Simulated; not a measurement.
## Molecular dynamics of AlH2BrCl2 (part 1 of 5)

The run: molecular dynamics of AlH2BrCl2. Method and program: RKS revPBE/def2-SVP.

It belongs to a series of runs on one base structure; here: dynamics from the highest image of the converged band. Figures and captions count atoms from 1; the log counts them from 0 in places.

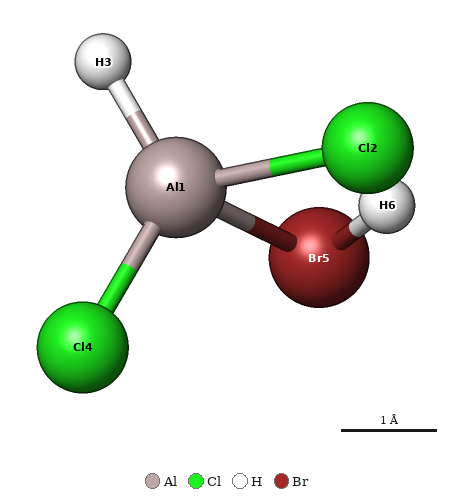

The input geometry (ball-and-stick view, seen at a tilt; atoms are numbered from 1 in the order of the input). Sticks mark near contacts. Bond lengths as drawn: Al–Br 2.53 Å, Al–Cl 2.12 to 2.31 Å, Al–H 1.58 Å and Br–H 1.68 Å.

Input:
```yaml
crystal:
  periodic: [false, false, false]
  atoms:
    - { symbol: Al, position_ang: [-0.060982, -0.29331, 0.039426] }
    - { symbol: Cl, position_ang: [-0.113029, 0.175179, 2.304832] }
    - { symbol: H, position_ang: [1.357455, -0.030637, -0.606242] }
    - { symbol: Cl, position_ang: [-1.873157, 0.2793, -0.910734] }
    - { symbol: Br, position_ang: [-0.229881, -2.67844, 0.857725] }
    - { symbol: H, position_ang: [-0.204706, -1.446995, 1.996793] }
basis:
  gaussian: { orbitals: def2-SVP }
hamiltonian:
  xc: revpbe
md:
  timestep: 0.5
  n_steps: 200
  ensemble: nve
  temperature: 300.0
  initial_velocities: maxwell_boltzmann
  seed: 8801
```

Run on 2 threads of Arm Neoverse V2, 24 GiB of memory available, shared host.

Launch command:
```bash
dft run input.yaml --threads 2 --pin off --max-ram 3072MiB --backend cpu --events-out ev --progress --plain --runs-dir out
```

What the program printed:
```
Engine: dft, aarch64-unknown-linux-gnu
Functional definition: revPBE
  parameter kappa = 1.245
  parameter beta = 0.06672455060314922
  exchange = pbe_x(kappa = kappa, mu = beta*pi^2/3)
  correlation = pbe_c(beta = beta)
1044 factors; their error is unknown
mean field evaluation 1: about -101693.5771 eV, gradient 1.7e1 eV
mean field evaluation 2: about -101693.5796 eV, gradient 1.7e1 eV
mean field evaluation 4: about -101694.4384 eV, gradient 7.3e-1 eV
mean field evaluation 8: about -101694.3473 eV, gradient 5.6e-2 eV
mean field -101694.34731647 eV, -3737.1983329759 hartree, gradient 6.8e-5 eV, S^2 0.000000; 0 other end points of the search recorded, 0 dependent functions left out
the calculation of the forces begins
reference -101694.34735960 eV, -3737.1983345608 hartree; 42, 42 occupied and 54, 54 virtual orbitals, 1044 factors
md step     0: t =     0.00 fs  T =   300.0 K  F+E_penalty+E_count = -101694.34731647 eV  E_kin = 0.155112 eV  conserved = -101694.19220447 eV  (25 SCF iters)
these checks for a lower state are left out or cut short: starts, cluster_reference, orbital_swaps, neighbouring_geometries, increment
1044 factors; their error is unknown
mean field evaluation 16: about -101694.4389 eV, gradient 3.5e-1 eV
mean field -101694.34693283 eV, -3737.1983188775 hartree, gradient 1.5e-5 eV, S^2 0.000000; 0 other end points of the search recorded, 0 dependent functions left out
the calculation of the forces begins
reference -101694.34697596 eV, -3737.1983204624 hartree; 42, 42 occupied and 54, 54 virtual orbitals, 1044 factors
md step     1: t =     0.50 fs  T =   299.3 K  F+E_penalty+E_count = -101694.34693283 eV  E_kin = 0.154731 eV  conserved = -101694.19220176 eV  (27 SCF iters)
[... from here on the SCF iterations and repeated set-up lines of each step are left out, up to the last step ...]
md step     2: t =     1.00 fs  T =   297.1 K  F+E_penalty+E_count = -101694.34581544 eV  E_kin = 0.153620 eV  conserved = -101694.19219533 eV  (27 SCF iters)
md step     3: t =     1.50 fs  T =   293.7 K  F+E_penalty+E_count = -101694.34406452 eV  E_kin = 0.151878 eV  conserved = -101694.19218615 eV  (27 SCF iters)
md step     4: t =     2.00 fs  T =   289.4 K  F+E_penalty+E_count = -101694.34182451 eV  E_kin = 0.149649 eV  conserved = -101694.19217564 eV  (27 SCF iters)
md step     5: t =     2.50 fs  T =   284.5 K  F+E_penalty+E_count = -101694.33926389 eV  E_kin = 0.147099 eV  conserved = -101694.19216476 eV  (27 SCF iters)
md step     6: t =     3.00 fs  T =   279.3 K  F+E_penalty+E_count = -101694.33655595 eV  E_kin = 0.144401 eV  conserved = -101694.19215483 eV  (28 SCF iters)
md step     7: t =     3.50 fs  T =   274.1 K  F+E_penalty+E_count = -101694.33385921 eV  E_kin = 0.141712 eV  conserved = -101694.19214685 eV  (27 SCF iters)
md step     8: t =     4.00 fs  T =   269.1 K  F+E_penalty+E_count = -101694.33130161 eV  E_kin = 0.139160 eV  conserved = -101694.19214147 eV  (27 SCF iters)
md step     9: t =     4.50 fs  T =   264.6 K  F+E_penalty+E_count = -101694.32896901 eV  E_kin = 0.136830 eV  conserved = -101694.19213928 eV  (27 SCF iters)
md step    10: t =     5.00 fs  T =   260.6 K  F+E_penalty+E_count = -101694.32689779 eV  E_kin = 0.134758 eV  conserved = -101694.19214025 eV  (27 SCF iters)
md step    11: t =     5.50 fs  T =   257.1 K  F+E_penalty+E_count = -101694.32507350 eV  E_kin = 0.132929 eV  conserved = -101694.19214421 eV  (28 SCF iters)
md step    12: t =     6.00 fs  T =   253.9 K  F+E_penalty+E_count = -101694.32343417 eV  E_kin = 0.131284 eV  conserved = -101694.19215067 eV  (28 SCF iters)
md step    13: t =     6.50 fs  T =   250.9 K  F+E_penalty+E_count = -101694.32187872 eV  E_kin = 0.129720 eV  conserved = -101694.19215875 eV  (28 SCF iters)
md step    14: t =     7.00 fs  T =   247.8 K  F+E_penalty+E_count = -101694.32028022 eV  E_kin = 0.128113 eV  conserved = -101694.19216745 eV  (28 SCF iters)
md step    15: t =     7.50 fs  T =   244.3 K  F+E_penalty+E_count = -101694.31850275 eV  E_kin = 0.126327 eV  conserved = -101694.19217577 eV  (28 SCF iters)
md step    16: t =     8.00 fs  T =   240.3 K  F+E_penalty+E_count = -101694.31641983 eV  E_kin = 0.124238 eV  conserved = -101694.19218204 eV  (28 SCF iters)
md step    17: t =     8.50 fs  T =   235.5 K  F+E_penalty+E_count = -101694.31393559 eV  E_kin = 0.121750 eV  conserved = -101694.19218531 eV  (28 SCF iters)
md step    18: t =     9.00 fs  T =   229.8 K  F+E_penalty+E_count = -101694.31100196 eV  E_kin = 0.118817 eV  conserved = -101694.19218476 eV  (25 SCF iters)
md step    19: t =     9.50 fs  T =   223.3 K  F+E_penalty+E_count = -101694.30763243 eV  E_kin = 0.115453 eV  conserved = -101694.19217985 eV  (28 SCF iters)
md step    20: t =    10.00 fs  T =   216.1 K  F+E_penalty+E_count = -101694.30390881 eV  E_kin = 0.111738 eV  conserved = -101694.19217069 eV  (28 SCF iters)
md step    21: t =    10.50 fs  T =   208.5 K  F+E_penalty+E_count = -101694.29997874 eV  E_kin = 0.107821 eV  conserved = -101694.19215821 eV  (28 SCF iters)
md step    22: t =    11.00 fs  T =   200.9 K  F+E_penalty+E_count = -101694.29604268 eV  E_kin = 0.103899 eV  conserved = -101694.19214399 eV  (28 SCF iters)
md step    23: t =    11.50 fs  T =   193.8 K  F+E_penalty+E_count = -101694.29233087 eV  E_kin = 0.100202 eV  conserved = -101694.19212936 eV  (28 SCF iters)
md step    24: t =    12.00 fs  T =   187.5 K  F+E_penalty+E_count = -101694.28907577 eV  E_kin = 0.096959 eV  conserved = -101694.19211658 eV  (28 SCF iters)
md step    25: t =    12.50 fs  T =   182.5 K  F+E_penalty+E_count = -101694.28647976 eV  E_kin = 0.094372 eV  conserved = -101694.19210743 eV  (28 SCF iters)
md step    26: t =    13.00 fs  T =   179.1 K  F+E_penalty+E_count = -101694.28468750 eV  E_kin = 0.092584 eV  conserved = -101694.19210332 eV  (28 SCF iters)
md step    27: t =    13.50 fs  T =   177.3 K  F+E_penalty+E_count = -101694.28376588 eV  E_kin = 0.091661 eV  conserved = -101694.19210442 eV  (27 SCF iters)
md step    28: t =    14.00 fs  T =   177.1 K  F+E_penalty+E_count = -101694.28369770 eV  E_kin = 0.091587 eV  conserved = -101694.19211047 eV  (27 SCF iters)
md step    29: t =    14.50 fs  T =   178.5 K  F+E_penalty+E_count = -101694.28438702 eV  E_kin = 0.092267 eV  conserved = -101694.19211967 eV  (27 SCF iters)
md step    30: t =    15.00 fs  T =   180.9 K  F+E_penalty+E_count = -101694.28568008 eV  E_kin = 0.093548 eV  conserved = -101694.19213160 eV  (27 SCF iters)
md step    31: t =    15.50 fs  T =   184.2 K  F+E_penalty+E_count = -101694.28738752 eV  E_kin = 0.095244 eV  conserved = -101694.19214333 eV  (27 SCF iters)
md step    32: t =    16.00 fs  T =   187.9 K  F+E_penalty+E_count = -101694.28931772 eV  E_kin = 0.097164 eV  conserved = -101694.19215408 eV  (27 SCF iters)
md step    33: t =    16.50 fs  T =   191.7 K  F+E_penalty+E_count = -101694.29129988 eV  E_kin = 0.099137 eV  conserved = -101694.19216248 eV  (27 SCF iters)
md step    34: t =    17.00 fs  T =   195.4 K  F+E_penalty+E_count = -101694.29320404 eV  E_kin = 0.101036 eV  conserved = -101694.19216775 eV  (27 SCF iters)
md step    35: t =    17.50 fs  T =   198.8 K  F+E_penalty+E_count = -101694.29495067 eV  E_kin = 0.102781 eV  conserved = -101694.19216987 eV  (27 SCF iters)
md step    36: t =    18.00 fs  T =   201.8 K  F+E_penalty+E_count = -101694.29651064 eV  E_kin = 0.104341 eV  conserved = -101694.19216985 eV  (27 SCF iters)
md step    37: t =    18.50 fs  T =   204.5 K  F+E_penalty+E_count = -101694.29789555 eV  E_kin = 0.105727 eV  conserved = -101694.19216861 eV  (25 SCF iters)
md step    38: t =    19.00 fs  T =   206.9 K  F+E_penalty+E_count = -101694.29914353 eV  E_kin = 0.106977 eV  conserved = -101694.19216692 eV  (27 SCF iters)
md step    39: t =    19.50 fs  T =   209.1 K  F+E_penalty+E_count = -101694.30030366 eV  E_kin = 0.108138 eV  conserved = -101694.19216600 eV  (27 SCF iters)
md step    40: t =    20.00 fs  T =   211.3 K  F+E_penalty+E_count = -101694.30141991 eV  E_kin = 0.109254 eV  conserved = -101694.19216631 eV  (27 SCF iters)
md step    41: t =    20.50 fs  T =   213.4 K  F+E_penalty+E_count = -101694.30252155 eV  E_kin = 0.110353 eV  conserved = -101694.19216817 eV  (27 SCF iters)
md step    42: t =    21.00 fs  T =   215.6 K  F+E_penalty+E_count = -101694.30361903 eV  E_kin = 0.111448 eV  conserved = -101694.19217102 eV  (27 SCF iters)
md step    43: t =    21.50 fs  T =   217.7 K  F+E_penalty+E_count = -101694.30470996 eV  E_kin = 0.112536 eV  conserved = -101694.19217437 eV  (27 SCF iters)
md step    44: t =    22.00 fs  T =   219.7 K  F+E_penalty+E_count = -101694.30578998 eV  E_kin = 0.113614 eV  conserved = -101694.19217616 eV  (27 SCF iters)
md step    45: t =    22.50 fs  T =   221.8 K  F+E_penalty+E_count = -101694.30687320 eV  E_kin = 0.114698 eV  conserved = -101694.19217552 eV  (27 SCF iters)
md step    46: t =    23.00 fs  T =   224.0 K  F+E_penalty+E_count = -101694.30800866 eV  E_kin = 0.115837 eV  conserved = -101694.19217139 eV  (27 SCF iters)
md step    47: t =    23.50 fs  T =   226.5 K  F+E_penalty+E_count = -101694.30929297 eV  E_kin = 0.117129 eV  conserved = -101694.19216376 eV  (27 SCF iters)
md step    48: t =    24.00 fs  T =   229.6 K  F+E_penalty+E_count = -101694.31086839 eV  E_kin = 0.118715 eV  conserved = -101694.19215389 eV  (27 SCF iters)
md step    49: t =    24.50 fs  T =   233.6 K  F+E_penalty+E_count = -101694.31290241 eV  E_kin = 0.120758 eV  conserved = -101694.19214392 eV  (27 SCF iters)
md step    50: t =    25.00 fs  T =   238.7 K  F+E_penalty+E_count = -101694.31555096 eV  E_kin = 0.123413 eV  conserved = -101694.19213775 eV  (27 SCF iters)
md step    51: t =    25.50 fs  T =   245.2 K  F+E_penalty+E_count = -101694.31890797 eV  E_kin = 0.126770 eV  conserved = -101694.19213817 eV  (27 SCF iters)
md step    52: t =    26.00 fs  T =   253.0 K  F+E_penalty+E_count = -101694.32296136 eV  E_kin = 0.130814 eV  conserved = -101694.19214695 eV  (27 SCF iters)
md step    53: t =    26.50 fs  T =   261.9 K  F+E_penalty+E_count = -101694.32756748 eV  E_kin = 0.135403 eV  conserved = -101694.19216408 eV  (28 SCF iters)
md step    54: t =    27.00 fs  T =   271.3 K  F+E_penalty+E_count = -101694.33245611 eV  E_kin = 0.140269 eV  conserved = -101694.19218671 eV  (27 SCF iters)
md step    55: t =    27.50 fs  T =   280.6 K  F+E_penalty+E_count = -101694.33727127 eV  E_kin = 0.145060 eV  conserved = -101694.19221097 eV  (27 SCF iters)
md step    56: t =    28.00 fs  T =   289.0 K  F+E_penalty+E_count = -101694.34163404 eV  E_kin = 0.149402 eV  conserved = -101694.19223234 eV  (25 SCF iters)
md step    57: t =    28.50 fs  T =   295.8 K  F+E_penalty+E_count = -101694.34521327 eV  E_kin = 0.152966 eV  conserved = -101694.19224720 eV  (27 SCF iters)
md step    58: t =    29.00 fs  T =   300.8 K  F+E_penalty+E_count = -101694.34778303 eV  E_kin = 0.155530 eV  conserved = -101694.19225285 eV  (27 SCF iters)
md step    59: t =    29.50 fs  T =   303.7 K  F+E_penalty+E_count = -101694.34925749 eV  E_kin = 0.157008 eV  conserved = -101694.19224939 eV  (27 SCF iters)
md step    60: t =    30.00 fs  T =   304.5 K  F+E_penalty+E_count = -101694.34969401 eV  E_kin = 0.157456 eV  conserved = -101694.19223829 eV  (27 SCF iters)
md step    61: t =    30.50 fs  T =   303.8 K  F+E_penalty+E_count = -101694.34927289 eV  E_kin = 0.157051 eV  conserved = -101694.19222159 eV  (27 SCF iters)
md step    62: t =    31.00 fs  T =   301.8 K  F+E_penalty+E_count = -101694.34826339 eV  E_kin = 0.156062 eV  conserved = -101694.19220186 eV  (27 SCF iters)
md step    63: t =    31.50 fs  T =   299.4 K  F+E_penalty+E_count = -101694.34698431 eV  E_kin = 0.154803 eV  conserved = -101694.19218135 eV  (27 SCF iters)
md step    64: t =    32.00 fs  T =   297.1 K  F+E_penalty+E_count = -101694.34576784 eV  E_kin = 0.153606 eV  conserved = -101694.19216155 eV  (27 SCF iters)
md step    65: t =    32.50 fs  T =   295.5 K  F+E_penalty+E_count = -101694.34493080 eV  E_kin = 0.152786 eV  conserved = -101694.19214459 eV  (27 SCF iters)
md step    66: t =    33.00 fs  T =   295.2 K  F+E_penalty+E_count = -101694.34474785 eV  E_kin = 0.152616 eV  conserved = -101694.19213165 eV  (27 SCF iters)
md step    67: t =    33.50 fs  T =   296.5 K  F+E_penalty+E_count = -101694.34542913 eV  E_kin = 0.153305 eV  conserved = -101694.19212406 eV  (27 SCF iters)
md step    68: t =    34.00 fs  T =   299.7 K  F+E_penalty+E_count = -101694.34709615 eV  E_kin = 0.154972 eV  conserved = -101694.19212391 eV  (27 SCF iters)
md step    69: t =    34.50 fs  T =   304.9 K  F+E_penalty+E_count = -101694.34975339 eV  E_kin = 0.157621 eV  conserved = -101694.19213273 eV  (27 SCF iters)
md step    70: t =    35.00 fs  T =   311.6 K  F+E_penalty+E_count = -101694.35326199 eV  E_kin = 0.161110 eV  conserved = -101694.19215240 eV  (27 SCF iters)
md step    71: t =    35.50 fs  T =   319.4 K  F+E_penalty+E_count = -101694.35731785 eV  E_kin = 0.165134 eV  conserved = -101694.19218340 eV  (27 SCF iters)
md step    72: t =    36.00 fs  T =   327.3 K  F+E_penalty+E_count = -101694.36144942 eV  E_kin = 0.169225 eV  conserved = -101694.19222432 eV  (27 SCF iters)
md step    73: t =    36.50 fs  T =   334.2 K  F+E_penalty+E_count = -101694.36504768 eV  E_kin = 0.172777 eV  conserved = -101694.19227031 eV  (27 SCF iters)
md step    74: t =    37.00 fs  T =   338.7 K  F+E_penalty+E_count = -101694.36744509 eV  E_kin = 0.175132 eV  conserved = -101694.19231266 eV  (27 SCF iters)
md step    75: t =    37.50 fs  T =   339.8 K  F+E_penalty+E_count = -101694.36805077 eV  E_kin = 0.175711 eV  conserved = -101694.19234018 eV  (25 SCF iters)
md step    76: t =    38.00 fs  T =   336.9 K  F+E_penalty+E_count = -101694.36652833 eV  E_kin = 0.174188 eV  conserved = -101694.19234030 eV  (27 SCF iters)
md step    77: t =    38.50 fs  T =   330.1 K  F+E_penalty+E_count = -101694.36298010 eV  E_kin = 0.170676 eV  conserved = -101694.19230415 eV  (27 SCF iters)
md step    78: t =    39.00 fs  T =   320.7 K  F+E_penalty+E_count = -101694.35806535 eV  E_kin = 0.165832 eV  conserved = -101694.19223323 eV  (27 SCF iters)
md step    79: t =    39.50 fs  T =   311.0 K  F+E_penalty+E_count = -101694.35296455 eV  E_kin = 0.160823 eV  conserved = -101694.19214193 eV  (27 SCF iters)
md step    80: t =    40.00 fs  T =   303.8 K  F+E_penalty+E_count = -101694.34914031 eV  E_kin = 0.157083 eV  conserved = -101694.19205757 eV  (27 SCF iters)
md step    81: t =    40.50 fs  T =   301.5 K  F+E_penalty+E_count = -101694.34791765 eV  E_kin = 0.155907 eV  conserved = -101694.19201089 eV  (27 SCF iters)
md step    82: t =    41.00 fs  T =   305.6 K  F+E_penalty+E_count = -101694.35002037 eV  E_kin = 0.157998 eV  conserved = -101694.19202238 eV  (27 SCF iters)
md step    83: t =    41.50 fs  T =   315.6 K  F+E_penalty+E_count = -101694.35526188 eV  E_kin = 0.163169 eV  conserved = -101694.19209272 eV  (27 SCF iters)
md step    84: t =    42.00 fs  T =   329.5 K  F+E_penalty+E_count = -101694.36254219 eV  E_kin = 0.170341 eV  conserved = -101694.19220071 eV  (28 SCF iters)
md step    85: t =    42.50 fs  T =   344.0 K  F+E_penalty+E_count = -101694.37017060 eV  E_kin = 0.177858 eV  conserved = -101694.19231306 eV  (28 SCF iters)
md step    86: t =    43.00 fs  T =   355.8 K  F+E_penalty+E_count = -101694.37637607 eV  E_kin = 0.183978 eV  conserved = -101694.19239780 eV  (28 SCF iters)
md step    87: t =    43.50 fs  T =   362.4 K  F+E_penalty+E_count = -101694.37980159 eV  E_kin = 0.187366 eV  conserved = -101694.19243526 eV  (28 SCF iters)
md step    88: t =    44.00 fs  T =   362.4 K  F+E_penalty+E_count = -101694.37981808 eV  E_kin = 0.187397 eV  conserved = -101694.19242133 eV  (28 SCF iters)
md step    89: t =    44.50 fs  T =   356.3 K  F+E_penalty+E_count = -101694.37659981 eV  E_kin = 0.184235 eV  conserved = -101694.19236487 eV  (28 SCF iters)
md step    90: t =    45.00 fs  T =   345.7 K  F+E_penalty+E_count = -101694.37099772 eV  E_kin = 0.178716 eV  conserved = -101694.19228196 eV  (28 SCF iters)
md step    91: t =    45.50 fs  T =   332.9 K  F+E_penalty+E_count = -101694.36429438 eV  E_kin = 0.172104 eV  conserved = -101694.19219044 eV  (28 SCF iters)
md step    92: t =    46.00 fs  T =   320.7 K  F+E_penalty+E_count = -101694.35792361 eV  E_kin = 0.165817 eV  conserved = -101694.19210684 eV  (28 SCF iters)
md step    93: t =    46.50 fs  T =   311.7 K  F+E_penalty+E_count = -101694.35320940 eV  E_kin = 0.161166 eV  conserved = -101694.19204349 eV  (28 SCF iters)
md step    94: t =    47.00 fs  T =   307.8 K  F+E_penalty+E_count = -101694.35115725 eV  E_kin = 0.159148 eV  conserved = -101694.19200959 eV  (25 SCF iters)
md step    95: t =    47.50 fs  T =   310.0 K  F+E_penalty+E_count = -101694.35230395 eV  E_kin = 0.160293 eV  conserved = -101694.19201078 eV  (27 SCF iters)
md step    96: t =    48.00 fs  T =   318.3 K  F+E_penalty+E_count = -101694.35662982 eV  E_kin = 0.164582 eV  conserved = -101694.19204827 eV  (27 SCF iters)
md step    97: t =    48.50 fs  T =   331.5 K  F+E_penalty+E_count = -101694.36354003 eV  E_kin = 0.171421 eV  conserved = -101694.19211897 eV  (27 SCF iters)
md step    98: t =    49.00 fs  T =   347.6 K  F+E_penalty+E_count = -101694.37192160 eV  E_kin = 0.179707 eV  conserved = -101694.19221423 eV  (27 SCF iters)
md step    99: t =    49.50 fs  T =   363.6 K  F+E_penalty+E_count = -101694.38029118 eV  E_kin = 0.187973 eV  conserved = -101694.19231863 eV  (27 SCF iters)
md step   100: t =    50.00 fs  T =   376.4 K  F+E_penalty+E_count = -101694.38704540 eV  E_kin = 0.194634 eV  conserved = -101694.19241129 eV  (27 SCF iters)
md step   101: t =    50.50 fs  T =   383.6 K  F+E_penalty+E_count = -101694.39080082 eV  E_kin = 0.198334 eV  conserved = -101694.19246685 eV  (27 SCF iters)
md step   102: t =    51.00 fs  T =   383.6 K  F+E_penalty+E_count = -101694.39078133 eV  E_kin = 0.198318 eV  conserved = -101694.19246337 eV  (27 SCF iters)
md step   103: t =    51.50 fs  T =   376.7 K  F+E_penalty+E_count = -101694.38714356 eV  E_kin = 0.194752 eV  conserved = -101694.19239166 eV  (27 SCF iters)
md step   104: t =    52.00 fs  T =   365.2 K  F+E_penalty+E_count = -101694.38109460 eV  E_kin = 0.188829 eV  conserved = -101694.19226521 eV  (27 SCF iters)
md step   105: t =    52.50 fs  T =   353.1 K  F+E_penalty+E_count = -101694.37466502 eV  E_kin = 0.182544 eV  conserved = -101694.19212143 eV  (28 SCF iters)
md step   106: t =    53.00 fs  T =   344.5 K  F+E_penalty+E_count = -101694.37011939 eV  E_kin = 0.178108 eV  conserved = -101694.19201132 eV  (28 SCF iters)
md step   107: t =    53.50 fs  T =   342.7 K  F+E_penalty+E_count = -101694.36917427 eV  E_kin = 0.177197 eV  conserved = -101694.19197749 eV  (28 SCF iters)
md step   108: t =    54.00 fs  T =   348.8 K  F+E_penalty+E_count = -101694.37235490 eV  E_kin = 0.180322 eV  conserved = -101694.19203242 eV  (28 SCF iters)
md step   109: t =    54.50 fs  T =   361.0 K  F+E_penalty+E_count = -101694.37880808 eV  E_kin = 0.186656 eV  conserved = -101694.19215201 eV  (28 SCF iters)
md step   110: t =    55.00 fs  T =   375.9 K  F+E_penalty+E_count = -101694.38666579 eV  E_kin = 0.194377 eV  conserved = -101694.19228845 eV  (28 SCF iters)
md step   111: t =    55.50 fs  T =   389.5 K  F+E_penalty+E_count = -101694.39376888 eV  E_kin = 0.201374 eV  conserved = -101694.19239461 eV  (28 SCF iters)
md step   112: t =    56.00 fs  T =   398.3 K  F+E_penalty+E_count = -101694.39840056 eV  E_kin = 0.205959 eV  conserved = -101694.19244143 eV  (28 SCF iters)
```

Run time: the revPBE/def2-SVP dynamics run behind this (6 atoms in its input) took 5.2 min (wall time) on 2 threads of Arm Neoverse V2. The machine was shared, and the program was a development build.
